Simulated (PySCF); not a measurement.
## Two runs on CH5BrGeS

System: CH5BrGeS, SMILES C[S][GeH2][Br].
Method of the first run: TDA PBE0/aug-cc-pVDZ, vertical, gas phase, core orbitals frozen in the response (PySCF 2.14.0).

The geometry comes from this level: GFN2-xTB. Text and figures count atoms from 1; the logs count them from 0 in places.

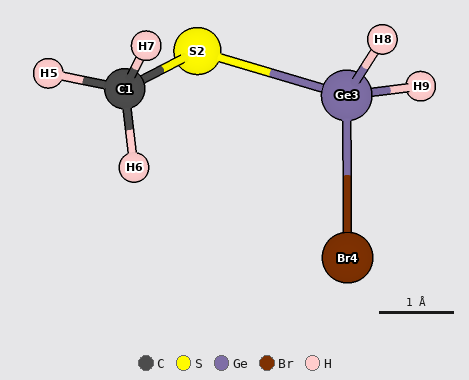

**Figure 1.** The input geometry (ball-and-stick view, seen at a tilt; atoms are numbered from 1 in the order of the input). Sticks mark near contacts.

## The input, the first run
```
{"job": {"kind": "uv", "xc": "PBE0", "basis": "aug-cc-pVDZ", "nstates": 12, "ntriplets": 2, "tda": true}, "charge": 0, "multiplicity": 1}
C      1.576046     0.006979     0.176574
S      0.455150    -1.186985    -0.637267
Ge    -1.497348    -0.262042    -0.161804
Br    -1.525531     1.943785    -0.795436
H      2.581763    -0.334451    -0.044462
H      1.428035     1.003904    -0.232652
H      1.412722     0.001634     1.250991
H     -1.803014    -0.213648     1.329247
H     -2.614261    -0.953182    -0.910371
```

The first line tells a small driver script what to run in PySCF; the rest is the geometry in Å.

Command:
```bash
OMP_NUM_THREADS=1 python <driver script> task.json out
```

Hardware: 1 CPU thread, shared host.

## Output (the first run)
```
coarse grid: 38608 points
cycle   1  E = -5089.6987542038  dE = -1.387e+00  |g| = 3.203e-01  |ddm| = 5.660e+00
cycle   2  E = -5089.6846477201  dE =  1.411e-02  |g| = 3.821e-01  |ddm| = 1.891e+00
cycle   3  E = -5089.7289089648  dE = -4.426e-02  |g| = 3.829e-02  |ddm| = 1.023e+00
cycle   4  E = -5089.7293899758  dE = -4.810e-04  |g| = 9.537e-03  |ddm| = 8.985e-02
cycle   5  E = -5089.7294182606  dE = -2.828e-05  |g| = 2.850e-03  |ddm| = 2.197e-02
cycle   6  E = -5089.7294202943  dE = -2.034e-06  |g| = 9.101e-04  |ddm| = 7.091e-03
final grid: 75928 points
cycle   7  E = -5089.7293650271  dE =  1.458e-07  |g| = 1.221e-03  |ddm| = 5.754e-03
cycle   8  E = -5089.7293646874  dE =  3.398e-07  |g| = 1.640e-03  |ddm| = 4.960e-03
cycle   9  E = -5089.7293654490  dE = -7.617e-07  |g| = 4.757e-05  |ddm| = 2.819e-03
cycle  10  E = -5089.7293654499  dE = -8.249e-10  |g| = 7.053e-06  |ddm| = 1.139e-04
converged SCF energy = -5089.7293654499

Static polarisability (au): isotropic 86.681, principal 71.601 86.479 101.963

Singlet excitations
state   eV       nm        f      main configurations
  1   4.9478    250.6   0.01781   H->L 0.94
  2   5.7847    214.3   0.00989   H->L+1 0.58, H->L+2 0.30
  3   5.9865    207.1   0.01627   H-1->L 0.51, H-2->L 0.21, H->L+1 0.13
  4   6.0074    206.4   0.00577   H->L+2 0.54, H->L+1 0.20, H-1->L 0.11
  5   6.0972    203.3   0.03510   H-2->L 0.62, H-1->L 0.23
  6   6.3754    194.5   0.02945   H->L+3 0.75
  7   6.8692    180.5   0.00934   H->L+4 0.73, H->L+5 0.11
  8   6.8991    179.7   0.00384   H-1->L+1 0.70, H-1->L+2 0.09
  9   6.9720    177.8   0.01575   H->L+5 0.65, H->L+4 0.10, H-2->L+1 0.08
 10   7.0085    176.9   0.00134   H-2->L+1 0.57, H-3->L 0.17
 11   7.1533    173.3   0.00757   H-1->L+2 0.76, H-1->L+1 0.11
 12   7.2131    171.9   0.01250   H->L+6 0.30, H->L+7 0.21, H-3->L 0.19

Triplet excitations (Tamm-Dancoff, eV): 4.5204 5.2722
```

The input of the second run differs as follows (lines with − go, lines with + come):
```diff
-"basis": "aug-cc-pVDZ"
-"nstates": 12
-"ntriplets": 2
+"basis": "ANO-RCC-VDZP"
+"nstates": 6
+"ntriplets": 5
+"scf": {"conv": 1e-06
+"aux": "def2-qzvpp-jkfit"}
```

Predict how the results change.

The total energy of the second run is 22115.6 kcal/mol higher, which measures the change of settings and not a stability. The LUMO goes from −0.98 to −0.93 eV. The dipole moment goes from 1.51 to 1.71 D. The strongest computed line goes from 6.10 to 6.27 eV (the strongest in each run, whichever transition that is). The SCF takes 7 iterations against 10. The basis functions go from 167 to 111.

## Output (the second run)
```
final grid: 75928 points
cycle   1  E = -5054.4319363686  dE =  1.969e-01  |g| = 6.432e-01  |ddm| = 3.816e+00
cycle   2  E = -5054.3914807962  dE =  4.046e-02  |g| = 8.670e-01  |ddm| = 1.063e+00
cycle   3  E = -5054.4855714517  dE = -9.409e-02  |g| = 3.116e-02  |ddm| = 6.512e-01
cycle   4  E = -5054.4857978502  dE = -2.264e-04  |g| = 1.241e-02  |ddm| = 5.492e-02
cycle   5  E = -5054.4858484399  dE = -5.059e-05  |g| = 3.319e-03  |ddm| = 2.294e-02
cycle   6  E = -5054.4858519934  dE = -3.554e-06  |g| = 8.238e-04  |ddm| = 5.310e-03
cycle   7  E = -5054.4858521652  dE = -1.718e-07  |g| = 2.187e-04  |ddm| = 1.032e-03
converged SCF energy = -5054.4858521652

Static polarisability (au): isotropic 75.006, principal 58.597 75.863 90.557

Singlet excitations
state   eV       nm        f      main configurations
  1   4.9731    249.3   0.02004   H->L 0.94
  2   6.0633    204.5   0.00192   H-1->L 0.53, H->L+2 0.32, H->L+1 0.14
  3   6.1374    202.0   0.01014   H-2->L 0.62, H-1->L 0.14, H->L+2 0.11
  4   6.2195    199.3   0.00466   H->L+1 0.69, H-2->L 0.11, H->L+2 0.09
  5   6.2734    197.6   0.03981   H->L+2 0.42, H-2->L 0.23, H-1->L 0.22
  6   6.7821    182.8   0.01268   H->L+3 0.80

Triplet excitations (Tamm-Dancoff, eV): 4.4976 5.4184 5.5217 5.6552 5.8951
```

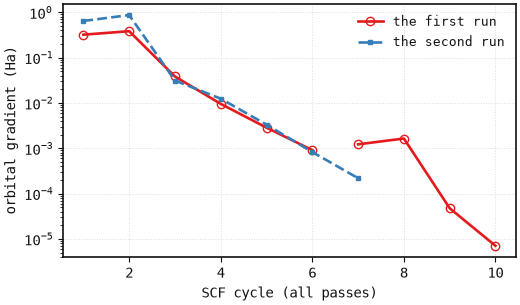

**Figure 2.** Convergence of the two runs: orbital gradient against the SCF cycle. A break in a curve parts two SCF passes (coarse and final grid). The first run takes 10 cycles in all, and the second run takes 7.

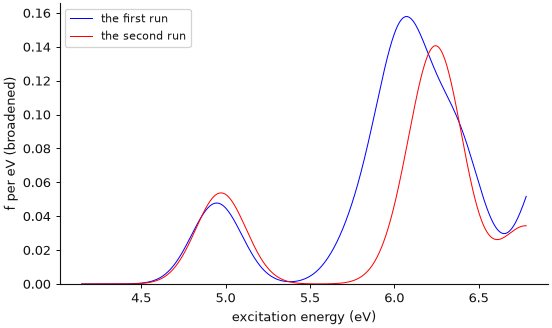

**Figure 3.** Absorption of the two runs from their computed states, each broadened by a Gaussian of 0.35 eV full width; the range ends where the shorter list of states ends.

## The two runs side by side

| quantity | the first run | the second run |
| --- | --- | --- |
| outcome | converged | converged |
| total energy (hartree) | −5089.729365 | −5054.485852 |
| HOMO (eV) | −7.21 | −7.25 |
| LUMO (eV) | −0.98 | −0.93 |
| dipole moment (D) | 1.51 | 1.71 |
| lowest excitation (eV) | 4.95 | 4.97 |
| SCF iterations | 10 | 7 |
| strongest computed line (eV) | 6.10 | 6.27 |
| basis functions | 167 | 111 |
| wall time (shared host) | 29 s | 15 s |

For both runs: Spin–orbit coupling is left out, which matters for the heavy atoms.

Hardware for the timed runs behind this: one thread of Arm Neoverse N1. The machines were shared with other jobs.
